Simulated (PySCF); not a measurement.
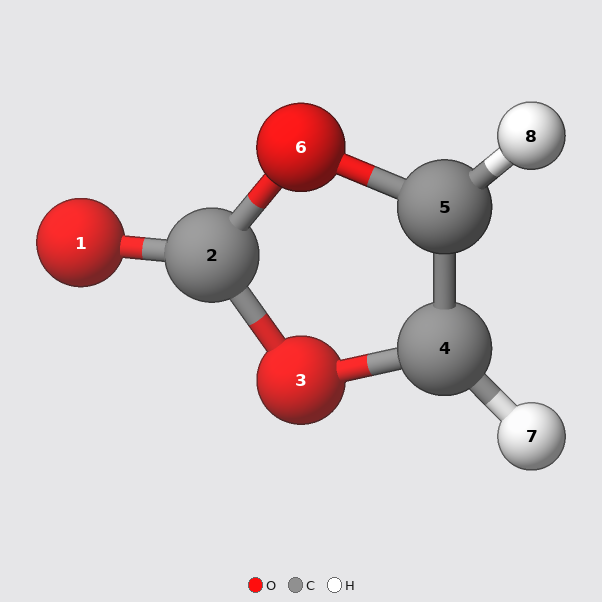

Numbered structure. The computed structure is the end point of a PBE0-D3(BJ)/def2-SVP optimisation. No frequency run is at hand to confirm it as a minimum.

Estimate the angles O1–C2–O3, O3–C2–O6, O3–C4–C5, C5–C4–H7, O3–C4–H7, C2–O3–C4.

| angle | degrees |
| --- | --- |
| O1–C2–O3 | 126.2 |
| O3–C2–O6 | 107.4 |
| O3–C4–C5 | 108.4 |
| C5–C4–H7 | 133.6 |
| O3–C4–H7 | 118.1 |
| C2–O3–C4 | 108.0 |

Cost: the PBE0-D3(BJ)/def2-SVP geometry optimisation behind this (8 atoms in its input) took 39 s of wall time on one thread of Arm Neoverse V1, with a peak memory of 0.37 GiB. The host was shared with other jobs.
